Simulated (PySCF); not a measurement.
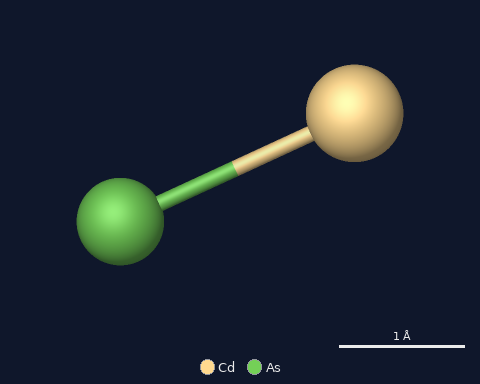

A diatomic species, drawn at its MN15/STO-3G (UKS) bond length. State: neutral, doublet. Singly occupied orbitals: π↑. Program: PySCF 2.14.0; non-relativistic.

Give the equilibrium distance and the harmonic wavenumber with CCSD(T)/STO-3G (ROHF); CCSD/STO-3G (ROHF); MN15/STO-3G (UKS); TPSSh/STO-3G (UKS).

The species is CdAs.

```
                level  r_e (Å)  ω_e (cm⁻¹)
CCSD(T)/STO-3G (ROHF)    2.154         359
   CCSD/STO-3G (ROHF)    2.157         352
    MN15/STO-3G (UKS)    2.067         444
   TPSSh/STO-3G (UKS)    2.088         426
```

The run warned: fragment energies failed.
